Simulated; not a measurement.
# AlO: a trial structure relaxed, part 3 of 4

Where does AlO go from the start given, litharge type (P4/nmm, No. 129)?

DFT PBE, scalar-relativistic, plane waves, PAW.

## (7) Random kick, then relaxation

Atoms are moved at random (σ = 0.1 Å a coordinate) and the cell is strained at random by about 1.5 %.

File input.yaml:

```yaml
crystal:
  lattice:
    - [0.0298537663, 3.4366564953, -0.0255798804]
    - [-0.0980597134, -0.0322622927, 4.4871738853]
    - [6.8780193885, 0.0597075327, -0.1554976742]
  atoms:
    - { symbol: Al, position: [0.506682703, 0.2123736963, -0.0016994386] }
    - { symbol: Al, position: [0.4807397453, 0.1395988937, 0.502053588] }
    - { symbol: Al, position: [0.9964440998, 0.8331395983, 0.2471415544] }
    - { symbol: Al, position: [0.0049458235, 0.7945324079, 0.7743139825] }
    - { symbol: O, position: [0.0233307318, 0.0315201948, 0.5031217788] }
    - { symbol: O, position: [-0.0009175978, -0.0251781824, 0.9863778793] }
    - { symbol: O, position: [0.491843996, 0.0029137048, 0.2571558336] }
    - { symbol: O, position: [0.4969304986, 0.0110996868, 0.7315348219] }
basis:
  ecutwfc: 420
kpoints:
  mp_grid: { grid: [8, 6, 4] }
hamiltonian:
  xc: pbe
scf:
  occupations: { method: gaussian, width: 0.1 }
output:
  forces: true
  stress: true
  eigenvalues: true
relax:
  adjacent_minimum: "off"
  f_tol: 0.015
  max_steps: 120
  cell: { stress_tol: 0.15 }
```

The run is started by

```sh
> dft run input.yaml --threads 1 --pin off --max-ram 2560MiB --backend cpu --events-out ev --progress --plain --runs-dir out
```

The log of the run:

```text
Warning: RAYON_NUM_THREADS=1 ignored (pool sized by the plan → 1); use --threads N
[... 9 set-up lines as earlier in the session ...]
Crystal: 8 atoms, lattice volume = 105.999 Å³
Basis set: ecut = 420 eV, 2087 PW (Γ), exchange–correlation on 48×64×96 points (8 copies of the dense FFT grid, shifted against one another)
Bands: 26, of which v1, the nominal top of the filled ones, is band 18 counted from 1 (17 counted from 0)
Symmetry: 1 space group operations
Space group: P1 (ITA 1), of the structure as read, at distance tolerance 4.7e-5 Å
k-points: 100 of 192 (time reversal used)
[... 8 set-up lines as earlier in the session ...]
SCF iter   1: F=—  HF=-4423.681127 eV  |F-HF|=—  |Δ(HF+E_count)|=         —  Δρ=7.11e-3  dr2=2.52e-1  ethr=1.77e-3  ⟨swp⟩=6.3  Hψ=13752  notcnv=0  defer=50
preconditioner: auto → Kerker (q_TF=auto, 2.279 Å⁻¹)  [metal: Δε(μ)=0.013 eV  Ē_g=10.233 eV  σ=0.100 eV  W_gap=0.07  n_scr=18 (ndim 8)  ℏωp=19.1 eV  f_vac=0.000  D(μ)=1.90/eV (n_scr^D=8)]
SCF iter   2: F=—  HF=-4423.657904 eV  |F-HF|=—  |Δ(HF+E_count)|=   2.32e-2  Δρ=4.31e-3  dr2=1.21e-1  ethr=7.01e-4  ⟨swp⟩=1.0  Hψ=3400  notcnv=0  defer=78
SCF iter   3: F=—  HF=-4423.635926 eV  |F-HF|=—  |Δ(HF+E_count)|=   2.20e-2  Δρ=2.58e-3  dr2=1.49e-2  ethr=3.37e-4  ⟨swp⟩=2.0  Hψ=2936  notcnv=0  defer=78
SCF iter   4: F=—  HF=-4423.633000 eV  |F-HF|=—  |Δ(HF+E_count)|=   2.93e-3  Δρ=9.11e-4  dr2=1.32e-3  ethr=4.13e-5  ⟨swp⟩=2.8  Hψ=3845  notcnv=0  defer=78
SCF iter   5: F=—  HF=-4423.632937 eV  |F-HF|=—  |Δ(HF+E_count)|=   6.34e-5  Δρ=5.01e-4  dr2=3.59e-4  ethr=3.66e-6  ⟨swp⟩=2.8  Hψ=3871  notcnv=0  defer=82
SCF iter   6: F=—  HF=-4423.632885 eV  |F-HF|=—  |Δ(HF+E_count)|=   5.12e-5  Δρ=2.31e-4  dr2=6.78e-5  ethr=9.97e-7  ⟨swp⟩=2.4  Hψ=3998  notcnv=0  defer=83
SCF iter   7: F=—  HF=-4423.632725 eV  |F-HF|=—  |Δ(HF+E_count)|=   1.61e-4  Δρ=6.83e-5  dr2=5.95e-6  ethr=1.88e-7  ⟨swp⟩=2.1  Hψ=3899  notcnv=0  defer=239
SCF iter   8: F=—  HF=-4423.632725 eV  |F-HF|=—  |Δ(HF+E_count)|=   1.86e-7  Δρ=3.22e-5  dr2=9.49e-7  ethr=1.65e-8  ⟨swp⟩=2.0  Hψ=3806  notcnv=0  defer=239
SCF iter   9: F=—  HF=-4423.632725 eV  |F-HF|=—  |Δ(HF+E_count)|=   5.54e-8  Δρ=1.65e-5  dr2=3.39e-7  ethr=2.64e-9  ⟨swp⟩=2.1  Hψ=3921  notcnv=0  defer=239
SCF iter  10: F=-4423.632725 eV  HF=-4423.632725 eV  |F-HF|=1.60e-8  |Δ(HF+E_count)|=   6.18e-8  Δρ=3.59e-6  dr2=3.48e-8  ethr=2.78e-10  ⟨swp⟩=8.3  Hψ=12331  notcnv=0
SCF 1 converged in 10 iterations: F = -4423.632725 eV  dr2 = 3.48e-8
relax step   1: F+E_penalty+E_count = -4423.63272459 eV  Δ(F+E_penalty+E_count) = +0.000e0 eV  max|allowed force component| = 5.140e0 eV/Å  Δτ_max = 0.0000 Å  P = +9.162 GPa  Ω = 105.999 Å³  (10 SCF iters, dr2 threshold 1.00e-7 eV, accepted)
Crystal: 8 atoms, lattice volume = 101.827 Å³
Basis set: ecut = 420 eV, 1989 PW (Γ), exchange–correlation on 48×64×96 points (8 copies of the dense FFT grid, shifted against one another)
[... 2 set-up lines as earlier in the session ...]
iter 1 solved again at ethr=2.32e-4 eV; its pass at ethr=3.10e-3 eV (dr2=8.36e-2 eV) is discarded
SCF iter   1: F=—  HF=-4424.455770 eV  |F-HF|=—  |Δ(HF+E_count)|=         —  Δρ=8.01e-3  dr2=8.35e-2  ethr=2.32e-4  ⟨swp⟩=2.0  Hψ=14743  notcnv=0
preconditioner: auto → Kerker (q_TF=auto, 2.294 Å⁻¹)  [metal: Δε(μ)=0.006 eV  Ē_g=13.345 eV  σ=0.100 eV  W_gap=0.03  n_scr=18 (ndim 8)  ℏωp=21.9 eV  f_vac=0.000  D(μ)=1.91/eV (n_scr^D=12)]
SCF iter   2: F=—  HF=-4424.441734 eV  |F-HF|=—  |Δ(HF+E_count)|=   1.40e-2  Δρ=4.66e-3  dr2=3.60e-2  ethr=2.32e-4  ⟨swp⟩=1.0  Hψ=2600  notcnv=0
SCF iter   3: F=—  HF=-4424.433205 eV  |F-HF|=—  |Δ(HF+E_count)|=   8.53e-3  Δρ=1.52e-3  dr2=4.99e-3  ethr=1.00e-4  ⟨swp⟩=2.1  Hψ=4015  notcnv=0
SCF iter   4: F=—  HF=-4424.432165 eV  |F-HF|=—  |Δ(HF+E_count)|=   1.04e-3  Δρ=8.04e-4  dr2=1.16e-3  ethr=1.39e-5  ⟨swp⟩=3.0  Hψ=4464  notcnv=0
SCF iter   5: F=—  HF=-4424.431853 eV  |F-HF|=—  |Δ(HF+E_count)|=   3.13e-4  Δρ=4.05e-4  dr2=1.88e-4  ethr=3.21e-6  ⟨swp⟩=2.9  Hψ=4458  notcnv=0
SCF iter   6: F=—  HF=-4424.431789 eV  |F-HF|=—  |Δ(HF+E_count)|=   6.37e-5  Δρ=1.99e-4  dr2=3.74e-5  ethr=5.21e-7  ⟨swp⟩=2.3  Hψ=4278  notcnv=0
SCF iter   7: F=—  HF=-4424.431782 eV  |F-HF|=—  |Δ(HF+E_count)|=   6.35e-6  Δρ=4.29e-5  dr2=1.91e-6  ethr=1.04e-7  ⟨swp⟩=2.1  Hψ=3859  notcnv=0
SCF iter   8: F=-4424.431782 eV  HF=-4424.431783 eV  |F-HF|=4.46e-7  |Δ(HF+E_count)|=   1.07e-7  Δρ=2.65e-5  dr2=6.09e-7  ethr=2.22e-9  ⟨swp⟩=6.2  Hψ=11869  notcnv=0
SCF 2 converged in 8 iterations: F = -4424.431782 eV  dr2 = 6.09e-7
relax step   2: F+E_penalty+E_count = -4424.43178211 eV  Δ(F+E_penalty+E_count) = -7.991e-1 eV  max|allowed force component| = 2.830e0 eV/Å  Δτ_max = 0.0882 Å  P = +6.512 GPa  Ω = 101.827 Å³  energy of the carried Pulay correction = +1.209e-2 eV  (8 SCF iters, dr2 threshold 8.00e-7 eV, accepted)
Crystal: 8 atoms, lattice volume = 107.402 Å³
Basis set: ecut = 420 eV, 2113 PW (Γ), exchange–correlation on 48×64×96 points (8 copies of the dense FFT grid, shifted against one another)
iter 1 solved again at ethr=6.30e-4 eV; its pass at ethr=3.10e-3 eV (dr2=2.27e-1 eV) is discarded
SCF iter   1: F=—  HF=-4425.040236 eV  |F-HF|=—  |Δ(HF+E_count)|=         —  Δρ=1.33e-2  dr2=2.28e-1  ethr=6.30e-4  ⟨swp⟩=2.0  Hψ=14763  notcnv=0
preconditioner: auto → Kerker (q_TF=auto, 2.274 Å⁻¹)  [metal: Δε(μ)=0.041 eV  Ē_g=12.745 eV  σ=0.100 eV  W_gap=0.22  n_scr=20 (ndim 8)  ℏωp=21.1 eV  f_vac=0.000  D(μ)=1.62/eV (n_scr^D=6)]
SCF iter   2: F=—  HF=-4424.992400 eV  |F-HF|=—  |Δ(HF+E_count)|=   4.78e-2  Δρ=7.03e-3  dr2=7.57e-2  ethr=6.30e-4  ⟨swp⟩=2.7  Hψ=4012  notcnv=0
SCF iter   3: F=—  HF=-4424.973251 eV  |F-HF|=—  |Δ(HF+E_count)|=   1.91e-2  Δρ=2.88e-3  dr2=1.34e-2  ethr=2.10e-4  ⟨swp⟩=2.1  Hψ=4021  notcnv=0
SCF iter   4: F=—  HF=-4424.969948 eV  |F-HF|=—  |Δ(HF+E_count)|=   3.30e-3  Δρ=9.13e-4  dr2=1.71e-3  ethr=3.72e-5  ⟨swp⟩=2.6  Hψ=4091  notcnv=0
SCF iter   5: F=—  HF=-4424.969534 eV  |F-HF|=—  |Δ(HF+E_count)|=   4.14e-4  Δρ=5.02e-4  dr2=2.99e-4  ethr=4.74e-6  ⟨swp⟩=2.5  Hψ=4796  notcnv=0
SCF iter   6: F=—  HF=-4424.969410 eV  |F-HF|=—  |Δ(HF+E_count)|=   1.24e-4  Δρ=2.64e-4  dr2=9.40e-5  ethr=8.30e-7  ⟨swp⟩=2.1  Hψ=3919  notcnv=0
SCF iter   7: F=—  HF=-4424.969390 eV  |F-HF|=—  |Δ(HF+E_count)|=   2.01e-5  Δρ=6.21e-5  dr2=8.06e-6  ethr=2.61e-7  ⟨swp⟩=2.5  Hψ=3725  notcnv=0
SCF iter   8: F=—  HF=-4424.969390 eV  |F-HF|=—  |Δ(HF+E_count)|=   6.90e-7  Δρ=6.00e-5  dr2=3.28e-6  ethr=2.24e-8  ⟨swp⟩=2.1  Hψ=3851  notcnv=0
SCF iter   9: F=-4424.969389 eV  HF=-4424.969389 eV  |F-HF|=9.21e-8  |Δ(HF+E_count)|=   7.01e-7  Δρ=1.11e-5  dr2=2.52e-7  ethr=2.22e-9  ⟨swp⟩=6.9  Hψ=12714  notcnv=0
SCF 3 converged in 9 iterations: F = -4424.969389 eV  dr2 = 2.52e-7
relax step   3: F+E_penalty+E_count = -4424.96938890 eV  Δ(F+E_penalty+E_count) = -5.376e-1 eV  max|allowed force component| = 1.319e0 eV/Å  Δτ_max = 0.1038 Å  P = +0.269 GPa  Ω = 107.402 Å³  energy of the carried Pulay correction = -3.957e-3 eV  (9 SCF iters, dr2 threshold 8.00e-7 eV, accepted)
[... from here on, the SCF cycles and remarks between the steps are left out ...]
relax step   4: F+E_penalty+E_count = -4425.54813152 eV  Δ(F+E_penalty+E_count) = -5.787e-1 eV  max|allowed force component| = 1.156e0 eV/Å  Δτ_max = 0.1168 Å  P = -1.124 GPa  Ω = 106.745 Å³  energy of the carried Pulay correction = -2.110e-3 eV  (9 SCF iters, dr2 threshold 8.00e-7 eV, accepted)
relax step   5: F+E_penalty+E_count = -4426.36639887 eV  Δ(F+E_penalty+E_count) = -8.183e-1 eV  max|allowed force component| = 1.399e0 eV/Å  Δτ_max = 0.1187 Å  P = -1.346 GPa  Ω = 105.776 Å³  energy of the carried Pulay correction = +6.344e-4 eV  (8 SCF iters, dr2 threshold 8.00e-7 eV, accepted)
relax step   6: F+E_penalty+E_count = -4427.23489535 eV  Δ(F+E_penalty+E_count) = -8.685e-1 eV  max|allowed force component| = 1.190e0 eV/Å  Δτ_max = 0.1217 Å  P = -0.970 GPa  Ω = 104.317 Å³  energy of the carried Pulay correction = +4.816e-3 eV  (7 SCF iters, dr2 threshold 8.00e-7 eV, accepted)
relax step   7: F+E_penalty+E_count = -4427.73328171 eV  Δ(F+E_penalty+E_count) = -4.984e-1 eV  max|allowed force component| = 6.254e-1 eV/Å  Δτ_max = 0.1317 Å  P = +0.971 GPa  Ω = 101.542 Å³  energy of the carried Pulay correction = +1.293e-2 eV  (7 SCF iters, dr2 threshold 8.00e-7 eV, accepted)
relax step   8: F+E_penalty+E_count = -4427.83416512 eV  Δ(F+E_penalty+E_count) = -1.009e-1 eV  max|allowed force component| = 1.773e-1 eV/Å  Δτ_max = 0.1689 Å  P = -1.242 GPa  Ω = 102.768 Å³  energy of the carried Pulay correction = +9.318e-3 eV  (7 SCF iters, dr2 threshold 8.00e-7 eV, accepted)
relax step   9: F+E_penalty+E_count = -4427.86808249 eV  Δ(F+E_penalty+E_count) = -3.392e-2 eV  max|allowed force component| = 8.833e-2 eV/Å  Δτ_max = 0.0859 Å  P = +0.182 GPa  Ω = 101.144 Å³  energy of the carried Pulay correction = +1.411e-2 eV  (7 SCF iters, dr2 threshold 8.00e-7 eV, accepted)
relax step  10: F+E_penalty+E_count = -4427.87430024 eV  Δ(F+E_penalty+E_count) = -6.218e-3 eV  max|allowed force component| = 1.461e-2 eV/Å  Δτ_max = 0.0417 Å  P = -0.138 GPa  Ω = 100.692 Å³  energy of the carried Pulay correction = +1.546e-2 eV  (5 SCF iters, dr2 threshold 8.00e-7 eV, accepted)
relax step  11: F+E_penalty+E_count = -4427.87491150 eV  Δ(F+E_penalty+E_count) = -6.113e-4 eV  max|allowed force component| = 3.450e-3 eV/Å  Δτ_max = 0.0048 Å  P = -0.028 GPa  Ω = 100.567 Å³  energy of the carried Pulay correction = +1.583e-2 eV  (4 SCF iters, dr2 threshold 3.02e-7 eV, accepted)
relax step  12: F+E_penalty+E_count = -4428.20502326 eV  Δ(F+E_penalty+E_count) = -3.301e-1 eV  max|allowed force component| = 4.403e-2 eV/Å  Δτ_max = 0.0000 Å  P = +3.168 GPa  Ω = 100.567 Å³  stress off target by 7.96e0 GPa  SCF on the basis re-selected at this cell (its energy is not comparable with the rows above)  (8 SCF iters)
relax step  13: F+E_penalty+E_count = -4428.30276083 eV  Δ(F+E_penalty+E_count) = -9.774e-2 eV  max|allowed force component| = 1.474e-2 eV/Å  Δτ_max = 0.0242 Å  P = +1.007 GPa  Ω = 102.225 Å³  energy of the carried Pulay correction = -5.400e-3 eV  (5 SCF iters, dr2 threshold 8.00e-7 eV, accepted)
relax step  14: F+E_penalty+E_count = -4428.31105651 eV  Δ(F+E_penalty+E_count) = -8.296e-3 eV  max|allowed force component| = 4.403e-2 eV/Å  Δτ_max = 0.0165 Å  P = -0.243 GPa  Ω = 103.063 Å³  energy of the carried Pulay correction = -8.096e-3 eV  (5 SCF iters, dr2 threshold 8.00e-7 eV, accepted)
relax step  15: F+E_penalty+E_count = -4428.31370243 eV  Δ(F+E_penalty+E_count) = -2.646e-3 eV  max|allowed force component| = 3.092e-3 eV/Å  Δτ_max = 0.0038 Å  P = -0.013 GPa  Ω = 102.885 Å³  energy of the carried Pulay correction = -7.527e-3 eV  (4 SCF iters, dr2 threshold 8.00e-7 eV, accepted)
relax step  16: F+E_penalty+E_count = -4428.33126891 eV  Δ(F+E_penalty+E_count) = -1.757e-2 eV  max|allowed force component| = 1.993e-3 eV/Å  Δτ_max = 0.0000 Å  P = +0.251 GPa  Ω = 102.885 Å³  stress off target by 6.51e-1 GPa  SCF on the basis re-selected at this cell (its energy is not comparable with the rows above)  (7 SCF iters)
relax step  17: F+E_penalty+E_count = -4428.33139661 eV  Δ(F+E_penalty+E_count) = -1.277e-4 eV  max|allowed force component| = 5.541e-2 eV/Å  Δτ_max = 0.0043 Å  P = -0.016 GPa  Ω = 103.111 Å³  energy of the carried Pulay correction = -7.124e-4 eV  (4 SCF iters, dr2 threshold 8.00e-7 eV, accepted)
relax step  18: F+E_penalty+E_count = -4428.33177844 eV  Δ(F+E_penalty+E_count) = -3.818e-4 eV  max|allowed force component| = 1.650e-3 eV/Å  Δτ_max = 0.0023 Å  P = +0.012 GPa  Ω = 103.092 Å³  energy of the carried Pulay correction = -6.521e-4 eV  (4 SCF iters, dr2 threshold 1.92e-7 eV, accepted)
iter 1 solved again at ethr=2.89e-8 eV; its pass at ethr=3.10e-3 eV (dr2=1.04e-5 eV) is discarded
SCF iter   1: F=—  HF=-4428.332198 eV  |F-HF|=—  |Δ(HF+E_count)|=         —  Δρ=5.85e-5  dr2=2.97e-7  ethr=2.89e-8  ⟨swp⟩=3.3  Hψ=21174  notcnv=0
SCF iter   2: F=—  HF=-4428.332423 eV  |F-HF|=—  |Δ(HF+E_count)|=   2.25e-4  Δρ=2.97e-5  dr2=6.89e-8  ethr=8.26e-10  ⟨swp⟩=2.0  Hψ=4400  notcnv=0
SCF iter   3: F=—  HF=-4428.332434 eV  |F-HF|=—  |Δ(HF+E_count)|=   1.11e-5  Δρ=7.41e-6  dr2=1.90e-8  ethr=1.91e-10  ⟨swp⟩=2.0  Hψ=4386  notcnv=0
SCF iter   4: F=-4428.332435 eV  HF=-4428.332435 eV  |F-HF|=3.60e-9  |Δ(HF+E_count)|=   4.32e-7  Δρ=1.04e-6  dr2=4.76e-10  ethr=2.00e-12  ⟨swp⟩=5.1  Hψ=12648  notcnv=0
SCF 19 converged in 4 iterations: F = -4428.332435 eV  dr2 = 4.76e-10
relax step  19: F+E_penalty+E_count = -4428.33243452 eV  Δ(F+E_penalty+E_count) = -6.561e-4 eV  max|allowed force component| = 1.634e-3 eV/Å  Δτ_max = 0.0000 Å  P = +0.015 GPa  Ω = 103.092 Å³  stress off target by 4.59e-2 GPa  SCF on the basis re-selected at this cell (its energy is not comparable with the rows above)  (4 SCF iters)
basis re-selected at this cell: Δ(F+E_penalty+E_count) = -6.561e-4 eV, ΔP = +0.003 GPa vs the last step (what re-selecting the basis moved, of the pressure what is left beyond the Pulay correction that the steps carried, after the strain that the cell walked since its last selection, with what the two solves' SCF thresholds leave and, on support functions, any second-order correction that the steps lacked; it is no measure of the basis error at this ecutwfc). This SCF's stress stands 4.59e-2 GPa from its target on what of the cell is left free (relax.cell.stress_tol is 1.50e-1 GPa) and its largest allowed force component is 1.63e-3 eV/Å (relax.f_tol is 1.50e-2 eV/Å): within both
SCF converged after 4 iterations
Free energy (F): -4428.332435 eV
Harris-Foulkes:  -4428.332435 eV  (|F-HF|=3.60e-9)
Internal energy: -4428.332435 eV  (E = F + TS)
E sigma→0 (E₀):  -4428.332435 eV
Fermi energy:    7.456059 eV
--- Per-component energies (eV) ---
  E_band       = -64.679921
  E_kinetic    = 809.943756
  E_local      = -2056.978648  (includes V_loc(G=0)·N_el)
  E_nonlocal   = 230.478659
  E_hartree    = 804.784326
  E_xc         = -458.388238
  E_vxc        = -498.297645  (∫ρ·V_xc dr)
  E_paw        = -2503.287955  (= ΣΔE_a)
  E_vpaw       = -159.405008  (= ΣTr[D̂ρ^β])
  E_aug_tail   = 0.009948  (compensation charges beyond the density's cutoff)
  E_ewald      = -1254.894282
  E_smearing   = -0.000000  (= −TS)
  E_closure    = -0.000000  (closes the sum)
  Σ components = -4428.332435   (vs F -4428.332435, Δ=0.00e0)
--- Forces (eV/Å), atoms counted from 1 ---
  atom   1  Al     0.00111231     0.00059790     0.00161602
  atom   2  Al     0.00102930     0.00060612     0.00158381
  atom   3  Al    -0.00109070    -0.00058244    -0.00157332
  atom   4  Al    -0.00103912    -0.00059330    -0.00163427
  atom   5  O     -0.00020729    -0.00041187    -0.00103146
  atom   6  O     -0.00033473    -0.00040340    -0.00112984
  atom   7  O      0.00016955     0.00038511     0.00111105
  atom   8  O      0.00035857     0.00040138     0.00105562
  max |Σ_I F_I| component: 2.40e-6 eV/Å
--- Stress (GPa, compression-positive) ---
        0.015481      -0.002552      -0.008808
       -0.002547       0.005090      -0.027770
       -0.008890      -0.027840       0.025312
  P = ⅓ Tr σ = 0.0153 GPa (0.153 kbar)
--- Band table (eV; the first three rows and the last of 100) ---
  k-point 0: bands = ["-14.5528", "-13.3757", "-13.3658", "-11.9972", "-1.2546", "-0.3886", "-0.1536", "0.1206", "0.1603", "1.1866", "1.1929", "1.3041", "1.5574", "2.3393", "2.9090", "3.0063", "3.2525", "5.1197", "9.4601", "11.5511", "11.5706", "12.4823", "12.9584", "13.5664", "13.6230", "14.1142"]
  k-point 1: bands = ["-14.4681", "-13.8418", "-12.8722", "-12.1105", "-1.1896", "-0.6896", "-0.0623", "0.2074", "0.5450", "0.6358", "0.8964", "1.8095", "2.0286", "2.1282", "2.5854", "2.8412", "3.6969", "4.8506", "9.5985", "10.7778", "11.8347", "13.0309", "13.1365", "13.4242", "13.6893", "14.1711"]
  k-point 2: bands = ["-14.2224", "-14.2224", "-12.4245", "-12.4245", "-1.0011", "-1.0011", "0.2069", "0.2069", "0.4024", "0.4024", "1.3954", "1.3954", "2.4014", "2.4015", "2.4318", "2.4318", "4.2732", "4.2732", "10.0143", "10.0143", "12.5407", "12.5407", "13.2886", "13.2887", "14.0430", "14.0430"]
  k-point 99: bands = ["-13.1527", "-13.1527", "-13.1306", "-13.1306", "-1.7246", "-1.7246", "-1.6067", "-1.6067", "0.9877", "0.9877", "1.4831", "1.4831", "2.5368", "2.5368", "2.6003", "2.6003", "5.8702", "5.8702", "8.7795", "8.7796", "12.5954", "12.5954", "12.7495", "12.7496", "14.1547", "14.1548"]
--- Relaxed structure (16 steps of the walk, 16 accepted, 3 SCFs on fresh bases) ---
  F+E_penalty+E_count = -4428.33243452 eV   max|allowed force component| = 1.634e-3 eV/Å   (the final SCF, on the basis selected at the relaxed cell)
  cell:  # Å, volume = 103.0921 Å³
    - [-0.06921761981625094, 3.2232031569615107, -0.616365016564589]
    - [-0.973800087724742, -0.789635487248681, 4.697439611436029]
    - [7.371377655072934, -0.1298845874659403, -1.5057939299692868]
  atoms:
    - { symbol: Al, position: [0.5942975615610346, 0.18894036724653612, 0.047211939643187574] }
    - { symbol: Al, position: [0.5942972045137803, 0.18894000322654644, 0.547212306301854] }
    - { symbol: Al, position: [0.9057023634013098, 0.8110594767463223, 0.20278835877114032] }
    - { symbol: Al, position: [-0.0942976648756581, 0.8110600778987602, 0.7027871568441696] }
    - { symbol: O, position: [-0.02138408856482931, -0.04297449167835457, 0.48925778928391167] }
    - { symbol: O, position: [-0.021382230384246595, -0.042969796652372105, 0.9892594449092651] }
    - { symbol: O, position: [0.521383603923396, 0.04297196304554941, 0.26074249158356394] }
    - { symbol: O, position: [0.5213832506252126, 0.04297240036701144, 0.7607405125629078] }
```

Wall time 3.8 min (1 thread of Intel Xeon 6975P-C (Granite Rapids), shared host); peak memory 0.54 GiB.

Relaxation path:

| step | E - E(step 1) (eV/cell) | largest force component (eV/Å) | pressure (GPa) | volume (Å³) |
| --- | --- | --- | --- | --- |
| 1 | 0.0000 | 5.1395 | 9.16 | 106.00 |
| 2 | -0.7991 | 2.8296 | 6.51 | 101.83 |
| 3 | -1.3367 | 1.3188 | 0.27 | 107.40 |
| 4 | -1.9154 | 1.1555 | -1.12 | 106.75 |
| 5 | -2.7337 | 1.3988 | -1.35 | 105.78 |
| 6 | -3.6022 | 1.1899 | -0.97 | 104.32 |
| 7 | -4.1006 | 0.6254 | 0.97 | 101.54 |
| 8 | -4.2014 | 0.1773 | -1.24 | 102.77 |
| 9 | -4.2354 | 0.0883 | 0.18 | 101.14 |
| 10 | -4.2416 | 0.0146 | -0.14 | 100.69 |
| 11 | -4.2422 | 0.0034 | -0.03 | 100.57 |
| 12 | -4.5723 | 0.0440 | 3.17 | 100.57 |
| 13 | -4.6700 | 0.0147 | 1.01 | 102.22 |
| 14 | -4.6783 | 0.0440 | -0.24 | 103.06 |
| 15 | -4.6810 | 0.0031 | -0.01 | 102.89 |
| 16 | -4.6985 | 0.0020 | 0.25 | 102.89 |
| 17 | -4.6987 | 0.0554 | -0.02 | 103.11 |
| 18 | -4.6991 | 0.0016 | 0.01 | 103.09 |
| 19 | -4.6997 | 0.0016 | 0.02 | 103.09 |

Step 1 is the start. Steps 12, 16, 19 each repeat the geometry before them on a plane-wave basis chosen anew, so the energy can jump there without any move.

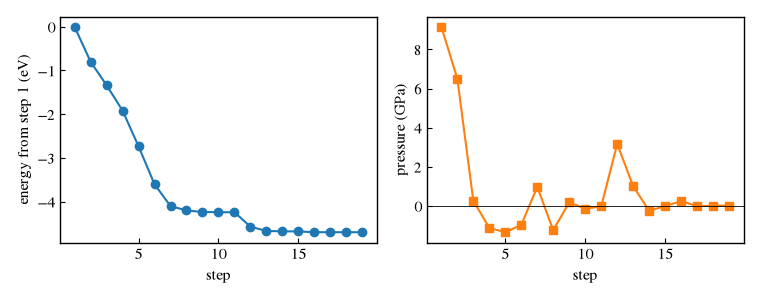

Energy and pressure along the relaxation.

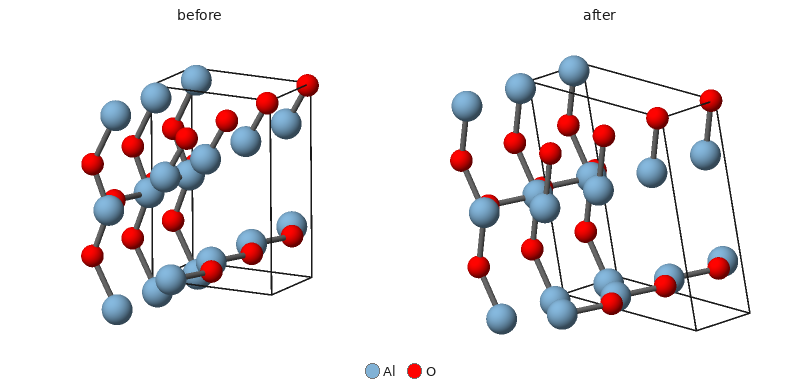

The structure before (left) and after (right) the relaxation, drawn at the same scale.

|  | before | after | change |
| --- | --- | --- | --- |
| a (Å) | 3.437 | 3.282 | -4.5 % |
| b (Å) | 4.488 | 4.862 | +8.3 % |
| c (Å) | 6.880 | 7.525 | +9.4 % |
| α (°) | 92.55 | 112.75 | +21.8 % |
| β (°) | 89.00 | 90.00 | +1.1 % |
| γ (°) | 90.85 | 109.68 | +20.7 % |
| volume (Å³/atom) | 13.25 | 12.89 | -2.7 % |
| shortest distance (Å) | 1.637 | 1.905 | +16.4 % |
| space group (0.01 Å) | P1 | Immm | changed |

Against the unmoved cell on the same mesh the energy changed by -396.3 meV/atom and the volume by -0.6 %; the space group found is Immm at a tolerance of 0.1 Å. It fell into a lower structure: the start was a saddle or a shallow minimum. That structure is relaxed properly next.

(Part 3 of 4 ends here.)
